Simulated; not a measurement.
# HfO2 (model cell, started as fluorite): following an unstable mode, part 2 of 3

Which phase does HfO2 (model cell, started as fluorite) fall into along its unstable mode, and how much energy does it gain?

DFT PBEsol, scalar-relativistic, plane waves, PAW; PAW set soft_1.

So far, highest frequency on the path or at a solved wavevector (cm⁻¹): step 2 (phonons on a q mesh) 691. Also lowest frequency on the path (cm⁻¹): step 2 -221.

## 5. Energy along the mode, all amplitudes (two of the runs are shown above)

An imaginary frequency means negative curvature, so the energy should fall and then rise again as anharmonic terms take over.

Numbers from this step:

```
depth at the lowest point sampled  : 19.20 meV/atom
largest atomic shift at that point : 0.22 Å
```

The energy from the parent by largest atomic shift:

| largest atomic shift (Å) | energy from the parent (meV/atom) |
| --- | --- |
| 0.000 | 0 |
| 0.040 | -1.49 |
| 0.080 | -5.53 |
| 0.140 | -13.6 |
| 0.220 | -19.2 |
| 0.320 | 1.83 |
| 0.450 | 107 |

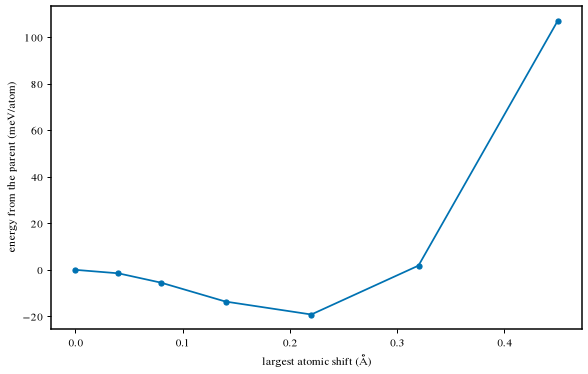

Energy from the parent against largest atomic shift.

Displacement at unit largest shift by atom:

| atom | x (Å) | y (Å) | z (Å) | size |
| --- | --- | --- | --- | --- |
| Hf1 | 0.00 | 0.00 | 0.00 | 0.00 |
| Hf2 | 0.00 | 0.00 | 0.00 | 0.00 |
| O3 | 1.00 | 0.00 | 0.00 | 1.00 |
| O4 | -1.00 | 0.00 | 0.00 | 1.00 |
| O5 | 1.00 | 0.00 | 0.00 | 1.00 |
| O6 | -1.00 | 0.00 | 0.00 | 1.00 |

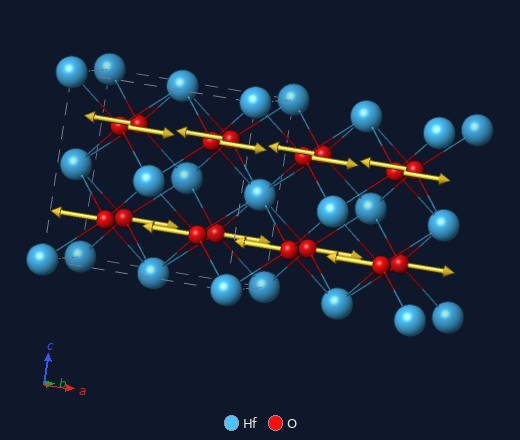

Displacement at unit largest shift as arrows, the longest 1 Å. 2×1×1 conventional cells are drawn. Some periodic images of atoms are drawn too.

The lowest of the steps tried is at 0.22 Å, 19.2 meV/atom below the parent; the bottom of the well need not coincide with a step.

## 6. Relaxation from the frozen mode

Starting from the lowest point found, all atoms and the cell are let go, so that strain and other modes of the same symmetry can join in.

Contents of input.yaml:

```yaml
crystal:
  lattice:
    - [0.0, -2.5222483991, -2.5222483991]
    - [0.0, 2.5222483991, -2.5222483991]
    - [5.0444967983, 0.0, 0.0]
  atoms:
    - { symbol: Hf, position: [0.0, 0.0, 0.0] }
    - { symbol: Hf, position: [0.5, 0.5, 0.5] }
    - { symbol: O, position: [0.0, 0.5, 0.7936118822] }
    - { symbol: O, position: [0.5, 0.0, 0.2063881178] }
    - { symbol: O, position: [0.0, 0.5, 0.2936118822] }
    - { symbol: O, position: [0.5, 0.0, 0.7063881178] }
kpoints:
  mp_grid: { grid: [6, 6, 6] }
hamiltonian:
  xc: pbesol
  pseudopotentials: { kind: paw, paw: { folder: soft_1 }, xc_functional: pbe }
scf:
  occupations: { method: fixed }
output:
  forces: true
  stress: true
  eigenvalues: true
relax:
  adjacent_minimum: "off"
  f_tol: 0.002
  max_steps: 120
  cell: { stress_tol: 0.03 }
```

Launch:

```sh
> dft run input.yaml --threads 8 --pin off --max-ram 16384MiB --backend cpu --events-out ev --progress --plain --runs-dir out
```

Numbers of over 12 decimals in the logs are rounded to 6 here.

The program printed:

```text
[...]
Crystal: 6 atoms, lattice volume = 64.184 Å³
Basis set: ecut = 420 eV, 1245 PW (Γ), exchange–correlation on 48×48×72 points (8 copies of the dense FFT grid, shifted against one another)
Bands: 46, of which v1, the nominal top of the filled ones, is band 38 counted from 1 (37 counted from 0)
Symmetry: 16 space group operations
[...]
k-points: 40 of 216
[...]
SCF iter   1: F=—  HF=-33453.113428 eV  |F-HF|=—  |Δ(HF+E_count)|=         —  Δρ=9.24e-2  dr2=4.14e0  ethr=3.10e-3  ⟨swp⟩=4.3  Hψ=5136  notcnv=0  defer=169
[...]
SCF iter  10: F=-33451.816643 eV  HF=-33451.816643 eV  |F-HF|=5.02e-10  |Δ(HF+E_count)|=   3.71e-8  Δρ=1.15e-6  dr2=4.25e-10  ethr=5.53e-11  ⟨swp⟩=3.6  Hψ=7993  notcnv=0
SCF 1 converged in 10 iterations: F = -33451.816643 eV  dr2 = 4.25e-10
[...]
relax step   1: F+E_penalty+E_count = -33451.81664299 eV  Δ(F+E_penalty+E_count) = +0.000e0 eV  max|allowed force component| = 3.145e-2 eV/Å  Δτ_max = 0.0000 Å  P = +4.570 GPa  Ω = 64.184 Å³  (10 SCF iters, dr2 threshold 1.00e-7 eV, accepted)
Crystal: 6 atoms, lattice volume = 65.630 Å³
Basis set: ecut = 420 eV, 1277 PW (Γ), exchange–correlation on 48×48×72 points (8 copies of the dense FFT grid, shifted against one another)
[...]
iter 1 solved again at ethr=1.20e-5 eV; its pass at ethr=3.10e-3 eV (dr2=9.15e-3 eV) is discarded
[...]
SCF iter   7: F=-33451.809232 eV  HF=-33451.809232 eV  |F-HF|=1.20e-7  |Δ(HF+E_count)|=   1.89e-6  Δρ=1.90e-5  dr2=1.69e-7  ethr=7.89e-10  ⟨swp⟩=6.4  Hψ=9139  notcnv=0
SCF 2 converged in 7 iterations: F = -33451.809232 eV  dr2 = 1.69e-7
relax step   2: F+E_penalty+E_count = -33451.80923217 eV  Δ(F+E_penalty+E_count) = +7.411e-3 eV  max|allowed force component| = 2.201e-1 eV/Å  Δτ_max = 0.0007 Å  P = -0.846 GPa  Ω = 65.630 Å³  energy of the carried Pulay correction = -5.068e-3 eV  (7 SCF iters, dr2 threshold 6.00e-7 eV, rejected (line search))
Crystal: 6 atoms, lattice volume = 65.361 Å³
Basis set: ecut = 420 eV, 1261 PW (Γ), exchange–correlation on 48×48×72 points (8 copies of the dense FFT grid, shifted against one another)
[...]
SCF iter  10: F=-33451.847706 eV  HF=-33451.847706 eV  |F-HF|=0.00e0  |Δ(HF+E_count)|=  1.02e-10  Δρ=7.20e-8  dr2=4.06e-12  ethr=1.00e-12  ⟨swp⟩=12.9  Hψ=12215  notcnv=0
SCF 3 converged in 10 iterations: F = -33451.847706 eV  dr2 = 4.06e-12
relax step   3: F+E_penalty+E_count = -33451.84770588 eV  Δ(F+E_penalty+E_count) = -3.106e-2 eV  max|allowed force component| = 8.034e-2 eV/Å  Δτ_max = 0.0056 Å  P = +0.084 GPa  Ω = 65.361 Å³  energy of the carried Pulay correction = -4.135e-3 eV  (10 SCF iters, accepted)
[...]
relax step   4: F+E_penalty+E_count = -33451.84866647 eV  Δ(F+E_penalty+E_count) = -9.606e-4 eV  max|allowed force component| = 7.570e-2 eV/Å  Δτ_max = 0.0040 Å  P = -0.129 GPa  Ω = 65.465 Å³  energy of the carried Pulay correction = -4.496e-3 eV  (5 SCF iters, dr2 threshold 4.03e-7 eV, accepted)
[...]
relax step   5: F+E_penalty+E_count = -33451.85099791 eV  Δ(F+E_penalty+E_count) = -2.331e-3 eV  max|allowed force component| = 2.408e-2 eV/Å  Δτ_max = 0.0242 Å  P = +0.725 GPa  Ω = 65.566 Å³  energy of the carried Pulay correction = -4.847e-3 eV  (6 SCF iters, dr2 threshold 3.58e-7 eV, accepted)
[...]
relax step   6: F+E_penalty+E_count = -33451.85107273 eV  Δ(F+E_penalty+E_count) = -7.482e-5 eV  max|allowed force component| = 7.363e-4 eV/Å  Δτ_max = 0.0035 Å  P = +0.004 GPa  Ω = 65.694 Å³  energy of the carried Pulay correction = -5.288e-3 eV  (4 SCF iters, dr2 threshold 6.00e-7 eV, accepted)
[...]
relax step   7: F+E_penalty+E_count = -33451.85739500 eV  Δ(F+E_penalty+E_count) = -6.322e-3 eV  max|allowed force component| = 1.373e-4 eV/Å  Δτ_max = 0.0000 Å  P = +0.156 GPa  Ω = 65.694 Å³  stress off target by 2.95e-1 GPa  SCF on the basis re-selected at this cell (its energy is not comparable with the rows above)  (8 SCF iters)
[...]
relax step   8: F+E_penalty+E_count = -33451.85724767 eV  Δ(F+E_penalty+E_count) = +1.473e-4 eV  max|allowed force component| = 4.102e-4 eV/Å  Δτ_max = 0.0014 Å  P = +0.003 GPa  Ω = 65.754 Å³  energy of the carried Pulay correction = -2.026e-4 eV  (4 SCF iters, dr2 threshold 2.18e-7 eV, accepted)
[...]
SCF iter   6: F=-33451.857522 eV  HF=-33451.857522 eV  |F-HF|=7.28e-12  |Δ(HF+E_count)|=  6.55e-11  Δρ=1.90e-7  dr2=1.72e-11  ethr=1.00e-12  ⟨swp⟩=14.3  Hψ=14145  notcnv=0
SCF 9 converged in 6 iterations: F = -33451.857522 eV  dr2 = 1.72e-11
relax step   9: F+E_penalty+E_count = -33451.85752214 eV  Δ(F+E_penalty+E_count) = -2.745e-4 eV  max|allowed force component| = 3.491e-4 eV/Å  Δτ_max = 0.0000 Å  P = +0.005 GPa  Ω = 65.754 Å³  stress off target by 1.12e-2 GPa  SCF on the basis re-selected at this cell (its energy is not comparable with the rows above)  (6 SCF iters)
[...]
SCF converged after 6 iterations
Free energy (F): -33451.857522 eV
[...]
Internal energy: -33451.857522 eV  (E = F + TS)
E sigma→0 (E₀):  -33451.857522 eV
Fermi energy:    13.779773 eV
[...]
--- Forces (eV/Å), atoms counted from 1 ---
  atom   1  Hf     0.00000000     0.00000000     0.00000000
  atom   2  Hf    -0.00000000     0.00000000    -0.00000000
  atom   3  O      0.00034909     0.00000000    -0.00000000
  atom   4  O     -0.00034909     0.00000000    -0.00000000
  atom   5  O      0.00034909     0.00000000     0.00000000
  atom   6  O     -0.00034909     0.00000000     0.00000000
  max |Σ_I F_I| component: 3.30e-17 eV/Å
--- Stress (GPa, compression-positive) ---
        0.011176      -0.000000       0.000000
       -0.000000       0.002476       0.000000
        0.000000       0.000000       0.002476
  P = ⅓ Tr σ = 0.0054 GPa (0.054 kbar)
--- Band table (eV; the first three rows and the last of 40) ---
  k-point 0: bands = [... 34 lower, 13.1805, 13.6562, 13.6958, 13.6958, 18.3474, 18.4006, 19.5611, 19.8869, ... 4 higher]
  k-point 1: bands = [... 34 lower, 12.7034, 13.2345, 13.7142, 13.7142, 18.4835, 18.4995, 19.5632, 19.7648, ... 4 higher]
  k-point 2: bands = [... 34 lower, 13.0167, 13.0167, 13.7497, 13.7497, 18.7193, 18.8929, 19.4526, 19.5539, ... 4 higher]
  k-point 39: bands = [... 34 lower, 12.3759, 12.3759, 13.7798, 13.7798, 19.6623, 19.6623, 19.9078, 19.9078, ... 4 higher]
--- Relaxed structure (7 steps of the walk, 6 accepted, 2 SCFs on fresh bases) ---
  F+E_penalty+E_count = -33451.85752214 eV   max|allowed force component| = 3.491e-4 eV/Å   (the final SCF, on the basis selected at the relaxed cell)
  cell:  # Å, volume = 65.7539 Å³
    - [0, -2.522620, -2.522620]
    - [0, 2.522620, -2.522620]
    - [5.166396, 0, 0.0]
  atoms:
    - { symbol: Hf, position: [0, 0, 0] }
    - { symbol: Hf, position: [0.5, 0.5, 0.5] }
    - { symbol: O, position: [0.0, 0.5, 0.799864] }
    - { symbol: O, position: [0.5, 0.0, 0.200136] }
    - { symbol: O, position: [0.0, 0.5, 0.299864] }
    - { symbol: O, position: [0.5, 0.0, 0.700136] }
```

Wall time 9.4 s (8 threads of Arm Neoverse V2, shared host); peak memory 0.51 GiB.

The steps of the relaxation:

| step | energy less that of the first step (eV) | largest force component (eV/Å) | pressure (GPa) | volume (Å³) |
| --- | --- | --- | --- | --- |
| 1 | 0.0000 | 0.0314 | 4.57 | 64.18 |
| 2 | 0.0074 | 0.2201 | -0.85 | 65.63 |
| 3 | -0.0311 | 0.0803 | 0.08 | 65.36 |
| 4 | -0.0320 | 0.0757 | -0.13 | 65.47 |
| 5 | -0.0344 | 0.0241 | 0.73 | 65.57 |
| 6 | -0.0344 | 0.0007 | 0.00 | 65.69 |
| 7* | -0.0408 | 0.0001 | 0.16 | 65.69 |
| 8 | -0.0406 | 0.0004 | 0.00 | 65.75 |
| 9* | -0.0409 | 0.0003 | 0.01 | 65.75 |

Relaxation steps marked * repeat the geometry before them on a plane-wave basis chosen anew for their cell, so energy and pressure can jump there. Relaxation step 2 was tried and not accepted.

The run keeps the 16 symmetry operations that it works with, so distortions that break them were not tested.

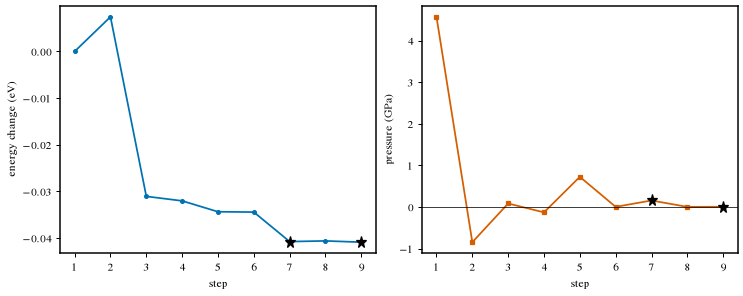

Energy and pressure along the relaxation. Stars mark steps on a basis chosen anew.

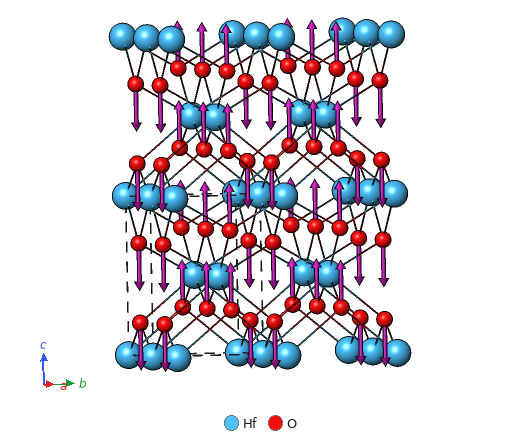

Displacements in the relaxation, exaggerated, measured against the changing cell; the longest in the cell stands for 0.03 Å. 2×2×2 cells are drawn. Some periodic images of atoms are drawn too.

| conventional cell, symmetrised | before | after | change |
| --- | --- | --- | --- |
| a (Å) | 3.567 | 3.568 | +0.0 % |
| b (Å) | 3.567 | 3.568 | +0.0 % |
| c (Å) | 5.044 | 5.166 | +2.4 % |
| volume (Å³/atom) | 10.70 | 10.96 | +2.4 % |

The atoms that moved most (Å, as changes of fractional coordinates times the final cell):

| atom | dx | dy | dz | length |
| --- | --- | --- | --- | --- |
| O3 | 0.032 | 0.000 | 0.000 | 0.032 |
| O6 | -0.032 | 0.000 | 0.000 | 0.032 |
| O4 | -0.032 | 0.000 | 0.000 | 0.032 |
| O5 | 0.032 | 0.000 | 0.000 | 0.032 |

Final coordinates:

```cif
data_structure
_symmetry_space_group_name_H-M 'P 1'
_symmetry_Int_Tables_number 1
_cell_length_a 3.5675
_cell_length_b 3.5675
_cell_length_c 5.1664
_cell_angle_alpha 90.000
_cell_angle_beta 90.000
_cell_angle_gamma 90.000
_cell_volume 65.75
loop_
_atom_site_label
_atom_site_type_symbol
_atom_site_fract_x
_atom_site_fract_y
_atom_site_fract_z
_atom_site_occupancy
Hf1 Hf 0.00000 0.00000 0.00000 1
Hf2 Hf 0.50000 0.50000 0.50000 1
O3 O 0.00000 0.50000 0.79986 1
O4 O 0.50000 0.00000 0.20014 1
O5 O 0.00000 0.50000 0.29986 1
O6 O 0.50000 0.00000 0.70014 1
```

This step gave:

| Property | Result |
| --- | --- |
| pressure | 0.005376 GPa |
| gap on the k-mesh | 4.568 eV |
| volume per atom | 10.96 Å³ |

The distorted start has space group P4_2/nmc; the relaxation ends in P4_2/nmc.

## 7. The new phase in its own primitive cell

The relaxed structure is symmetrised, reduced to its primitive cell and relaxed tightly, as its phonons need.

input.yaml, the sections that differ from step 6:

```yaml
crystal:
  lattice:
    - [3.5675235642, 0.0, 0.0]
    - [0.0, 3.5675235642, 0.0]
    - [0.0, 0.0, 5.1663964368]
  atoms:
    - { symbol: Hf, position: [0.0, 0.0, 0.0] }
    - { symbol: Hf, position: [0.5, 0.5, 0.5] }
    - { symbol: O, position: [0.0, 0.5, 0.79986427] }
    - { symbol: O, position: [0.5, 0.0, 0.20013573] }
    - { symbol: O, position: [0.0, 0.5, 0.29986427] }
    - { symbol: O, position: [0.5, 0.0, 0.70013573] }
relax:
  adjacent_minimum: "off"
  f_tol: 0.001
  max_steps: 60
  cell: { stress_tol: 0.01 }
# kpoints, hamiltonian, scf, output: as in step 6
```

The program printed:

```text
[...]
Crystal: 6 atoms, lattice volume = 65.754 Å³
Basis set: ecut = 420 eV, 1277 PW (Γ), exchange–correlation on 48×48×72 points (8 copies of the dense FFT grid, shifted against one another)
Bands: 46, of which v1, the nominal top of the filled ones, is band 38 counted from 1 (37 counted from 0)
Symmetry: 16 space group operations
[...]
k-points: 40 of 216
[...]
cell:  # Å, volume = 65.7564 Å³
    - [3.567500, 0.0, 0.0]
    - [0.0, 3.567500, 0.0]
    - [0.0, 0.0, 5.166662]
  atoms:
    - { symbol: Hf, position: [0, 0, 0.0] }
    - { symbol: Hf, position: [0.5, 0.5, 0.500000] }
    - { symbol: O, position: [0, 0.5, 0.799870] }
    - { symbol: O, position: [0.5, 0, 0.200130] }
    - { symbol: O, position: [0, 0.5, 0.299870] }
    - { symbol: O, position: [0.5, 0, 0.700130] }
[key lines of the parts left out:]
SCF converged after 6 iterations
Free energy (F): -33451.857514 eV
Fermi energy:    13.779126 eV
P = ⅓ Tr σ = -0.0017 GPa (-0.017 kbar)
```

The job ended after 3.4 s (8 threads; peak memory 0.5 GiB).

Little changed from the start: no atom moved by 0.005 Å and no cell edge by 0.1 %.

This step gave:

```
pressure           : -0.001668 GPa
direct gap on mesh : 4.651 eV
```

The largest force component left is 0.58 meV/Å and the pressure is -0.002 GPa, within the tolerances set. The cell now holds 10.96 Å³/atom.

[end of part 2 of 3]

[Logs are printed without paths, hosts, clocks, repeated set-up lines and the standing remarks that a program may print on its own settings, such as how far it seeks lower states.]

[Hosts, paths, dates, database ids (printed as entryN), source tags and the programs' standing remarks are cut or masked in the printed files.]
